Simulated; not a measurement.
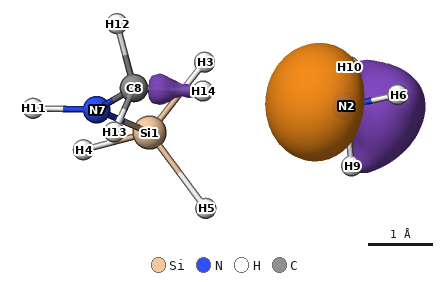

Figure 1: CH7NSi···NH3. The HOMO−1 at ±0.2 Å⁻³ᐟ² (orange and purple are the two phases), seen from one side.

The product side of a reaction path; geometry: PBE0-D4/def2-TZVP.

All numbers below come from RKS PBE0-D4/def2-TZVPP.

```xyz
14

Si   -1.0170    0.8117   -0.9597
N     0.1242   -2.3260    0.1399
H    -0.3608   -0.0592   -1.9808
H    -1.7716    1.8803   -1.6688
H    -1.9902   -0.0626   -0.2407
H     0.5671   -3.1541    0.5189
N     0.0755    1.6115    0.0768
C     1.0343    0.9942    0.9671
H    -0.8666   -2.3951    0.3383
H     0.2260   -2.3627   -0.8671
H     0.1025    2.6162    0.0546
H     2.0674    1.2421    0.6953
H     0.8770    1.2963    2.0092
H     0.9317   -0.0923    0.9169
```

Question: Where does this orbital lie, and at what energy?

Answer: By Hirshfeld shares it lies mainly on N2 (about 75 %) and H6 (about 5 %); largely a lone pair of N2. Its energy is −7.76 eV.

The PBE0-D4/def2-TZVPP run behind this (14 atoms in its input) needed 1.7 s of wall time on 8 threads of Arm Neoverse V1. Command: `dft run in.yaml --threads 8 --pin off --events-out ev --progress --plain --max-ram 19148MiB`. The host was shared, and the program was a development build.
